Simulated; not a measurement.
# Molecular dynamics of GaH2Cl2 (part 1 of 4)

The run: molecular dynamics of GaH2Cl2, multiplicity 2. Method and program: UKS PBE0/def2-SVP.

It belongs to a series of runs on one base structure; here: dynamics from the highest image of the converged band. Figures and captions count atoms from 1; the log counts them from 0 in places.

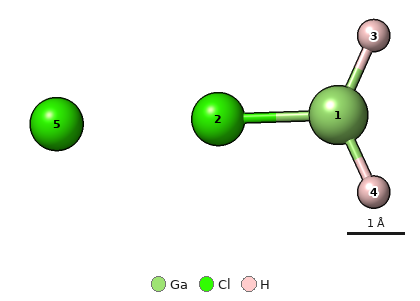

Fig. 1: The structure as given in the input (ball-and-stick view, seen at an oblique angle; atoms are numbered from 1 in the order of the input). Sticks mark near contacts. Bond lengths as drawn: Cl–Ga 2.17 Å and Ga–H 1.56 Å.

Input
```yaml
crystal:
  periodic: [false, false, false]
  atoms:
    - { symbol: Ga, position_ang: [0.097159, -0.003547, -0.041629] }
    - { symbol: Cl, position_ang: [-0.08195, 0.015298, 2.121223] }
    - { symbol: H, position_ang: [1.530683, 0.301649, -0.565525] }
    - { symbol: H, position_ang: [-1.231681, -0.317197, -0.788897] }
    - { symbol: Cl, position_ang: [-0.314212, 0.003796, 5.024829] }
magnetization:
  spin_polarized: true
  initial_magnetization: 1
basis:
  gaussian: { orbitals: def2-SVP }
hamiltonian:
  xc: pbe0
md:
  timestep: 0.5
  n_steps: 200
  ensemble: nve
  temperature: 100.0
  initial_velocities: maxwell_boltzmann
  seed: 4543
```

Machine: 2 threads of Arm Neoverse V1, 24 GiB of memory available, shared host.

Launched with:
```bash
dft run input.yaml --threads 2 --pin off --max-ram 3072MiB --backend cpu --events-out ev --progress --plain --runs-dir out
```

Log
```
Engine: dft, aarch64-unknown-linux-gnu
Functional definition: PBE0
  parameter a = 0.25
  parameter kappa = 0.804
  parameter beta = 0.06672455060314922
  exchange = (1 - a)*pbe_x(kappa = kappa, mu = beta*pi^2/3) + a*exact_x
  correlation = pbe_c(beta = beta)
787 factors; integrals over basis functions are off by at most 5.1e-4 eV
mean field evaluation 1: about -77424.5418 eV, gradient 1.5e1 eV
mean field evaluation 2: about -77424.5724 eV, gradient 1.9e1 eV
mean field evaluation 4: about -77425.5051 eV, gradient 4.3e-1 eV
mean field evaluation 8: about -77425.5087 eV, gradient 1.3e-2 eV
mean field evaluation 16: about -77425.5087 eV, gradient 8.4e-5 eV
mean field evaluation 32: about -77425.4397 eV, gradient 4.8e-1 eV
mean field -77425.50872785 eV, -2845.3349648537 hartree, gradient 4.3e-6 eV, S^2 0.752228; 4 other end points of the search recorded, 0 dependent functions left out
the calculation of the forces begins
reference -77425.50875684 eV, -2845.3349659190 hartree; 34, 33 occupied and 44, 45 virtual orbitals, 787 factors
md step     0: t =     0.00 fs  T =   100.0 K  F+E_penalty+E_count = -77425.50872785 eV  E_kin = 0.038778 eV  conserved = -77425.46994985 eV  (99 SCF iters)
these checks for a lower state are left out or cut short: starts, cluster_reference, orbital_swaps, neighbouring_geometries, increment
787 factors; integrals over basis functions are off by at most 5.1e-4 eV
mean field -77425.50845634 eV, -2845.3349548760 hartree, gradient 3.1e-6 eV, S^2 0.752228; 0 other end points of the search recorded, 0 dependent functions left out
the calculation of the forces begins
reference -77425.50848534 eV, -2845.3349559416 hartree; 34, 33 occupied and 44, 45 virtual orbitals, 787 factors
md step     1: t =     0.50 fs  T =    99.3 K  F+E_penalty+E_count = -77425.50845634 eV  E_kin = 0.038509 eV  conserved = -77425.46994733 eV  (39 SCF iters)
[... from here on the SCF iterations and repeated set-up lines of each step are left out, up to the last step ...]
md step     2: t =     1.00 fs  T =    97.0 K  F+E_penalty+E_count = -77425.50757239 eV  E_kin = 0.037632 eV  conserved = -77425.46994074 eV  (39 SCF iters)
md step     3: t =     1.50 fs  T =    93.5 K  F+E_penalty+E_count = -77425.50618138 eV  E_kin = 0.036250 eV  conserved = -77425.46993089 eV  (54 SCF iters)
md step     4: t =     2.00 fs  T =    89.0 K  F+E_penalty+E_count = -77425.50443919 eV  E_kin = 0.034520 eV  conserved = -77425.46991931 eV  (38 SCF iters)
md step     5: t =     2.50 fs  T =    84.1 K  F+E_penalty+E_count = -77425.50252983 eV  E_kin = 0.032622 eV  conserved = -77425.46990761 eV  (38 SCF iters)
md step     6: t =     3.00 fs  T =    79.3 K  F+E_penalty+E_count = -77425.50064128 eV  E_kin = 0.030744 eV  conserved = -77425.46989695 eV  (52 SCF iters)
md step     7: t =     3.50 fs  T =    74.9 K  F+E_penalty+E_count = -77425.49894348 eV  E_kin = 0.029055 eV  conserved = -77425.46988867 eV  (42 SCF iters)
md step     8: t =     4.00 fs  T =    71.4 K  F+E_penalty+E_count = -77425.49756851 eV  E_kin = 0.027685 eV  conserved = -77425.46988364 eV  (67 SCF iters)
md step     9: t =     4.50 fs  T =    68.9 K  F+E_penalty+E_count = -77425.49659652 eV  E_kin = 0.026714 eV  conserved = -77425.46988237 eV  (79 SCF iters)
md step    10: t =     5.00 fs  T =    67.5 K  F+E_penalty+E_count = -77425.49604777 eV  E_kin = 0.026163 eV  conserved = -77425.46988486 eV  (65 SCF iters)
md step    11: t =     5.50 fs  T =    67.0 K  F+E_penalty+E_count = -77425.49588179 eV  E_kin = 0.025991 eV  conserved = -77425.46989086 eV  (66 SCF iters)
md step    12: t =     6.00 fs  T =    67.3 K  F+E_penalty+E_count = -77425.49600292 eV  E_kin = 0.026104 eV  conserved = -77425.46989940 eV  (39 SCF iters)
md step    13: t =     6.50 fs  T =    68.0 K  F+E_penalty+E_count = -77425.49627357 eV  E_kin = 0.026364 eV  conserved = -77425.46990964 eV  (37 SCF iters)
md step    14: t =     7.00 fs  T =    68.6 K  F+E_penalty+E_count = -77425.49653153 eV  E_kin = 0.026611 eV  conserved = -77425.46992004 eV  (40 SCF iters)
md step    15: t =     7.50 fs  T =    68.8 K  F+E_penalty+E_count = -77425.49661278 eV  E_kin = 0.026684 eV  conserved = -77425.46992913 eV  (51 SCF iters)
md step    16: t =     8.00 fs  T =    68.2 K  F+E_penalty+E_count = -77425.49637528 eV  E_kin = 0.026440 eV  conserved = -77425.46993529 eV  (52 SCF iters)
md step    17: t =     8.50 fs  T =    66.5 K  F+E_penalty+E_count = -77425.49572268 eV  E_kin = 0.025785 eV  conserved = -77425.46993770 eV  (40 SCF iters)
md step    18: t =     9.00 fs  T =    63.7 K  F+E_penalty+E_count = -77425.49462170 eV  E_kin = 0.024686 eV  conserved = -77425.46993540 eV  (37 SCF iters)
md step    19: t =     9.50 fs  T =    59.8 K  F+E_penalty+E_count = -77425.49311372 eV  E_kin = 0.023185 eV  conserved = -77425.46992830 eV  (37 SCF iters)
md step    20: t =    10.00 fs  T =    55.2 K  F+E_penalty+E_count = -77425.49131473 eV  E_kin = 0.021398 eV  conserved = -77425.46991722 eV  (38 SCF iters)
md step    21: t =    10.50 fs  T =    50.3 K  F+E_penalty+E_count = -77425.48940295 eV  E_kin = 0.019499 eV  conserved = -77425.46990365 eV  (38 SCF iters)
md step    22: t =    11.00 fs  T =    45.7 K  F+E_penalty+E_count = -77425.48759509 eV  E_kin = 0.017705 eV  conserved = -77425.46988965 eV  (63 SCF iters)
md step    23: t =    11.50 fs  T =    41.9 K  F+E_penalty+E_count = -77425.48611389 eV  E_kin = 0.016236 eV  conserved = -77425.46987747 eV  (74 SCF iters)
md step    24: t =    12.00 fs  T =    39.4 K  F+E_penalty+E_count = -77425.48515233 eV  E_kin = 0.015283 eV  conserved = -77425.46986922 eV  (74 SCF iters)
md step    25: t =    12.50 fs  T =    38.6 K  F+E_penalty+E_count = -77425.48484101 eV  E_kin = 0.014975 eV  conserved = -77425.46986635 eV  (58 SCF iters)
md step    26: t =    13.00 fs  T =    39.6 K  F+E_penalty+E_count = -77425.48522536 eV  E_kin = 0.015356 eV  conserved = -77425.46986938 eV  (73 SCF iters)
md step    27: t =    13.50 fs  T =    42.2 K  F+E_penalty+E_count = -77425.48625737 eV  E_kin = 0.016380 eV  conserved = -77425.46987780 eV  (74 SCF iters)
md step    28: t =    14.00 fs  T =    46.2 K  F+E_penalty+E_count = -77425.48780372 eV  E_kin = 0.017914 eV  conserved = -77425.46989016 eV  (60 SCF iters)
md step    29: t =    14.50 fs  T =    51.0 K  F+E_penalty+E_count = -77425.48966844 eV  E_kin = 0.019764 eV  conserved = -77425.46990438 eV  (60 SCF iters)
md step    30: t =    15.00 fs  T =    56.0 K  F+E_penalty+E_count = -77425.49162537 eV  E_kin = 0.021707 eV  conserved = -77425.46991818 eV  (60 SCF iters)
md step    31: t =    15.50 fs  T =    60.7 K  F+E_penalty+E_count = -77425.49345381 eV  E_kin = 0.023524 eV  conserved = -77425.46992943 eV  (61 SCF iters)
md step    32: t =    16.00 fs  T =    64.6 K  F+E_penalty+E_count = -77425.49497142 eV  E_kin = 0.025035 eV  conserved = -77425.46993681 eV  (35 SCF iters)
md step    33: t =    16.50 fs  T =    67.4 K  F+E_penalty+E_count = -77425.49605753 eV  E_kin = 0.026118 eV  conserved = -77425.46993940 eV  (35 SCF iters)
md step    34: t =    17.00 fs  T =    68.9 K  F+E_penalty+E_count = -77425.49666616 eV  E_kin = 0.026729 eV  conserved = -77425.46993727 eV  (34 SCF iters)
md step    35: t =    17.50 fs  T =    69.4 K  F+E_penalty+E_count = -77425.49682637 eV  E_kin = 0.026895 eV  conserved = -77425.46993131 eV  (35 SCF iters)
md step    36: t =    18.00 fs  T =    68.9 K  F+E_penalty+E_count = -77425.49663131 eV  E_kin = 0.026709 eV  conserved = -77425.46992234 eV  (34 SCF iters)
md step    37: t =    18.50 fs  T =    67.8 K  F+E_penalty+E_count = -77425.49622109 eV  E_kin = 0.026309 eV  conserved = -77425.46991194 eV  (34 SCF iters)
md step    38: t =    19.00 fs  T =    66.7 K  F+E_penalty+E_count = -77425.49575950 eV  E_kin = 0.025858 eV  conserved = -77425.46990159 eV  (82 SCF iters)
md step    39: t =    19.50 fs  T =    65.8 K  F+E_penalty+E_count = -77425.49541039 eV  E_kin = 0.025518 eV  conserved = -77425.46989282 eV  (37 SCF iters)
md step    40: t =    20.00 fs  T =    65.6 K  F+E_penalty+E_count = -77425.49531484 eV  E_kin = 0.025428 eV  conserved = -77425.46988650 eV  (50 SCF iters)
md step    41: t =    20.50 fs  T =    66.2 K  F+E_penalty+E_count = -77425.49557366 eV  E_kin = 0.025690 eV  conserved = -77425.46988355 eV  (37 SCF iters)
md step    42: t =    21.00 fs  T =    67.9 K  F+E_penalty+E_count = -77425.49623387 eV  E_kin = 0.026350 eV  conserved = -77425.46988436 eV  (36 SCF iters)
md step    43: t =    21.50 fs  T =    70.6 K  F+E_penalty+E_count = -77425.49728255 eV  E_kin = 0.027394 eV  conserved = -77425.46988891 eV  (60 SCF iters)
md step    44: t =    22.00 fs  T =    74.1 K  F+E_penalty+E_count = -77425.49864725 eV  E_kin = 0.028751 eV  conserved = -77425.46989671 eV  (61 SCF iters)
md step    45: t =    22.50 fs  T =    78.1 K  F+E_penalty+E_count = -77425.50020356 eV  E_kin = 0.030297 eV  conserved = -77425.46990694 eV  (60 SCF iters)
md step    46: t =    23.00 fs  T =    82.2 K  F+E_penalty+E_count = -77425.50178884 eV  E_kin = 0.031870 eV  conserved = -77425.46991839 eV  (62 SCF iters)
md step    47: t =    23.50 fs  T =    85.9 K  F+E_penalty+E_count = -77425.50322099 eV  E_kin = 0.033292 eV  conserved = -77425.46992930 eV  (62 SCF iters)
md step    48: t =    24.00 fs  T =    88.7 K  F+E_penalty+E_count = -77425.50432257 eV  E_kin = 0.034384 eV  conserved = -77425.46993887 eV  (60 SCF iters)
md step    49: t =    24.50 fs  T =    90.3 K  F+E_penalty+E_count = -77425.50494242 eV  E_kin = 0.034997 eV  conserved = -77425.46994521 eV  (34 SCF iters)
md step    50: t =    25.00 fs  T =    90.3 K  F+E_penalty+E_count = -77425.50497979 eV  E_kin = 0.035032 eV  conserved = -77425.46994749 eV  (36 SCF iters)
md step    51: t =    25.50 fs  T =    88.9 K  F+E_penalty+E_count = -77425.50440044 eV  E_kin = 0.034455 eV  conserved = -77425.46994505 eV  (36 SCF iters)
md step    52: t =    26.00 fs  T =    85.9 K  F+E_penalty+E_count = -77425.50324581 eV  E_kin = 0.033308 eV  conserved = -77425.46993786 eV  (34 SCF iters)
md step    53: t =    26.50 fs  T =    81.8 K  F+E_penalty+E_count = -77425.50163158 eV  E_kin = 0.031705 eV  conserved = -77425.46992687 eV  (62 SCF iters)
md step    54: t =    27.00 fs  T =    76.9 K  F+E_penalty+E_count = -77425.49973374 eV  E_kin = 0.029820 eV  conserved = -77425.46991348 eV  (64 SCF iters)
md step    55: t =    27.50 fs  T =    71.9 K  F+E_penalty+E_count = -77425.49776484 eV  E_kin = 0.027865 eV  conserved = -77425.46989975 eV  (79 SCF iters)
md step    56: t =    28.00 fs  T =    67.2 K  F+E_penalty+E_count = -77425.49594217 eV  E_kin = 0.026054 eV  conserved = -77425.46988782 eV  (61 SCF iters)
md step    57: t =    28.50 fs  T =    63.4 K  F+E_penalty+E_count = -77425.49445417 eV  E_kin = 0.024575 eV  conserved = -77425.46987961 eV  (64 SCF iters)
md step    58: t =    29.00 fs  T =    60.7 K  F+E_penalty+E_count = -77425.49343072 eV  E_kin = 0.023554 eV  conserved = -77425.46987635 eV  (63 SCF iters)
md step    59: t =    29.50 fs  T =    59.4 K  F+E_penalty+E_count = -77425.49292323 eV  E_kin = 0.023045 eV  conserved = -77425.46987820 eV  (60 SCF iters)
md step    60: t =    30.00 fs  T =    59.3 K  F+E_penalty+E_count = -77425.49289968 eV  E_kin = 0.023015 eV  conserved = -77425.46988503 eV  (63 SCF iters)
md step    61: t =    30.50 fs  T =    60.2 K  F+E_penalty+E_count = -77425.49325230 eV  E_kin = 0.023357 eV  conserved = -77425.46989519 eV  (62 SCF iters)
md step    62: t =    31.00 fs  T =    61.7 K  F+E_penalty+E_count = -77425.49382043 eV  E_kin = 0.023914 eV  conserved = -77425.46990677 eV  (90 SCF iters)
md step    63: t =    31.50 fs  T =    63.2 K  F+E_penalty+E_count = -77425.49442024 eV  E_kin = 0.024503 eV  conserved = -77425.46991772 eV  (65 SCF iters)
md step    64: t =    32.00 fs  T =    64.3 K  F+E_penalty+E_count = -77425.49487695 eV  E_kin = 0.024951 eV  conserved = -77425.46992623 eV  (63 SCF iters)
md step    65: t =    32.50 fs  T =    64.8 K  F+E_penalty+E_count = -77425.49505327 eV  E_kin = 0.025122 eV  conserved = -77425.46993093 eV  (83 SCF iters)
md step    66: t =    33.00 fs  T =    64.3 K  F+E_penalty+E_count = -77425.49487015 eV  E_kin = 0.024939 eV  conserved = -77425.46993144 eV  (75 SCF iters)
md step    67: t =    33.50 fs  T =    62.9 K  F+E_penalty+E_count = -77425.49431603 eV  E_kin = 0.024388 eV  conserved = -77425.46992789 eV  (99 SCF iters)
md step    68: t =    34.00 fs  T =    60.7 K  F+E_penalty+E_count = -77425.49344573 eV  E_kin = 0.023525 eV  conserved = -77425.46992070 eV  (63 SCF iters)
md step    69: t =    34.50 fs  T =    57.9 K  F+E_penalty+E_count = -77425.49237065 eV  E_kin = 0.022459 eV  conserved = -77425.46991126 eV  (77 SCF iters)
md step    70: t =    35.00 fs  T =    55.0 K  F+E_penalty+E_count = -77425.49124034 eV  E_kin = 0.021340 eV  conserved = -77425.46990064 eV  (43 SCF iters)
md step    71: t =    35.50 fs  T =    52.4 K  F+E_penalty+E_count = -77425.49022203 eV  E_kin = 0.020332 eV  conserved = -77425.46989037 eV  (36 SCF iters)
md step    72: t =    36.00 fs  T =    50.5 K  F+E_penalty+E_count = -77425.48947798 eV  E_kin = 0.019596 eV  conserved = -77425.46988174 eV  (52 SCF iters)
md step    73: t =    36.50 fs  T =    49.7 K  F+E_penalty+E_count = -77425.48914502 eV  E_kin = 0.019269 eV  conserved = -77425.46987583 eV  (50 SCF iters)
md step    74: t =    37.00 fs  T =    50.1 K  F+E_penalty+E_count = -77425.48931757 eV  E_kin = 0.019444 eV  conserved = -77425.46987327 eV  (36 SCF iters)
md step    75: t =    37.50 fs  T =    52.0 K  F+E_penalty+E_count = -77425.49003622 eV  E_kin = 0.020162 eV  conserved = -77425.46987446 eV  (34 SCF iters)
md step    76: t =    38.00 fs  T =    55.2 K  F+E_penalty+E_count = -77425.49128198 eV  E_kin = 0.021403 eV  conserved = -77425.46987934 eV  (47 SCF iters)
md step    77: t =    38.50 fs  T =    59.5 K  F+E_penalty+E_count = -77425.49297736 eV  E_kin = 0.023090 eV  conserved = -77425.46988743 eV  (73 SCF iters)
md step    78: t =    39.00 fs  T =    64.7 K  F+E_penalty+E_count = -77425.49499398 eV  E_kin = 0.025096 eV  conserved = -77425.46989803 eV  (74 SCF iters)
md step    79: t =    39.50 fs  T =    70.3 K  F+E_penalty+E_count = -77425.49716572 eV  E_kin = 0.027256 eV  conserved = -77425.46990972 eV  (76 SCF iters)
md step    80: t =    40.00 fs  T =    75.8 K  F+E_penalty+E_count = -77425.49930806 eV  E_kin = 0.029387 eV  conserved = -77425.46992124 eV  (77 SCF iters)
md step    81: t =    40.50 fs  T =    80.7 K  F+E_penalty+E_count = -77425.50123958 eV  E_kin = 0.031308 eV  conserved = -77425.46993116 eV  (78 SCF iters)
md step    82: t =    41.00 fs  T =    84.8 K  F+E_penalty+E_count = -77425.50280483 eV  E_kin = 0.032867 eV  conserved = -77425.46993786 eV  (40 SCF iters)
md step    83: t =    41.50 fs  T =    87.6 K  F+E_penalty+E_count = -77425.50389682 eV  E_kin = 0.033956 eV  conserved = -77425.46994105 eV  (38 SCF iters)
md step    84: t =    42.00 fs  T =    89.0 K  F+E_penalty+E_count = -77425.50447079 eV  E_kin = 0.034531 eV  conserved = -77425.46993955 eV  (47 SCF iters)
md step    85: t =    42.50 fs  T =    89.3 K  F+E_penalty+E_count = -77425.50455454 eV  E_kin = 0.034621 eV  conserved = -77425.46993382 eV  (50 SCF iters)
md step    86: t =    43.00 fs  T =    88.5 K  F+E_penalty+E_count = -77425.50424430 eV  E_kin = 0.034320 eV  conserved = -77425.46992439 eV  (47 SCF iters)
md step    87: t =    43.50 fs  T =    87.1 K  F+E_penalty+E_count = -77425.50369201 eV  E_kin = 0.033779 eV  conserved = -77425.46991286 eV  (51 SCF iters)
md step    88: t =    44.00 fs  T =    85.6 K  F+E_penalty+E_count = -77425.50308071 eV  E_kin = 0.033179 eV  conserved = -77425.46990127 eV  (39 SCF iters)
md step    89: t =    44.50 fs  T =    84.3 K  F+E_penalty+E_count = -77425.50259371 eV  E_kin = 0.032702 eV  conserved = -77425.46989168 eV  (40 SCF iters)
md step    90: t =    45.00 fs  T =    83.8 K  F+E_penalty+E_count = -77425.50238220 eV  E_kin = 0.032496 eV  conserved = -77425.46988589 eV  (77 SCF iters)
md step    91: t =    45.50 fs  T =    84.2 K  F+E_penalty+E_count = -77425.50253756 eV  E_kin = 0.032653 eV  conserved = -77425.46988497 eV  (64 SCF iters)
md step    92: t =    46.00 fs  T =    85.6 K  F+E_penalty+E_count = -77425.50307412 eV  E_kin = 0.033185 eV  conserved = -77425.46988916 eV  (89 SCF iters)
md step    93: t =    46.50 fs  T =    87.8 K  F+E_penalty+E_count = -77425.50392579 eV  E_kin = 0.034028 eV  conserved = -77425.46989772 eV  (69 SCF iters)
md step    94: t =    47.00 fs  T =    90.4 K  F+E_penalty+E_count = -77425.50495759 eV  E_kin = 0.035048 eV  conserved = -77425.46990912 eV  (52 SCF iters)
md step    95: t =    47.50 fs  T =    93.0 K  F+E_penalty+E_count = -77425.50598941 eV  E_kin = 0.036068 eV  conserved = -77425.46992134 eV  (52 SCF iters)
md step    96: t =    48.00 fs  T =    95.1 K  F+E_penalty+E_count = -77425.50682735 eV  E_kin = 0.036895 eV  conserved = -77425.46993245 eV  (39 SCF iters)
md step    97: t =    48.50 fs  T =    96.3 K  F+E_penalty+E_count = -77425.50729569 eV  E_kin = 0.037355 eV  conserved = -77425.46994052 eV  (37 SCF iters)
md step    98: t =    49.00 fs  T =    96.2 K  F+E_penalty+E_count = -77425.50726522 eV  E_kin = 0.037321 eV  conserved = -77425.46994444 eV  (39 SCF iters)
md step    99: t =    49.50 fs  T =    94.7 K  F+E_penalty+E_count = -77425.50667179 eV  E_kin = 0.036728 eV  conserved = -77425.46994362 eV  (50 SCF iters)
md step   100: t =    50.00 fs  T =    91.8 K  F+E_penalty+E_count = -77425.50552475 eV  E_kin = 0.035586 eV  conserved = -77425.46993851 eV  (53 SCF iters)
md step   101: t =    50.50 fs  T =    87.6 K  F+E_penalty+E_count = -77425.50390297 eV  E_kin = 0.033973 eV  conserved = -77425.46992981 eV  (38 SCF iters)
md step   102: t =    51.00 fs  T =    82.6 K  F+E_penalty+E_count = -77425.50194280 eV  E_kin = 0.032024 eV  conserved = -77425.46991875 eV  (38 SCF iters)
md step   103: t =    51.50 fs  T =    77.1 K  F+E_penalty+E_count = -77425.49981871 eV  E_kin = 0.029912 eV  conserved = -77425.46990686 eV  (38 SCF iters)
md step   104: t =    52.00 fs  T =    71.8 K  F+E_penalty+E_count = -77425.49772023 eV  E_kin = 0.027825 eV  conserved = -77425.46989540 eV  (72 SCF iters)
md step   105: t =    52.50 fs  T =    66.9 K  F+E_penalty+E_count = -77425.49582945 eV  E_kin = 0.025944 eV  conserved = -77425.46988591 eV  (93 SCF iters)
md step   106: t =    53.00 fs  T =    63.0 K  F+E_penalty+E_count = -77425.49429897 eV  E_kin = 0.024420 eV  conserved = -77425.46987901 eV  (82 SCF iters)
md step   107: t =    53.50 fs  T =    60.2 K  F+E_penalty+E_count = -77425.49323664 eV  E_kin = 0.023361 eV  conserved = -77425.46987583 eV  (73 SCF iters)
```

Timing: the PBE0/def2-SVP dynamics run behind this (5 atoms in its input) took 13 min (wall time) on 2 threads of Arm Neoverse V1. The machine was shared, and the program was a development build.
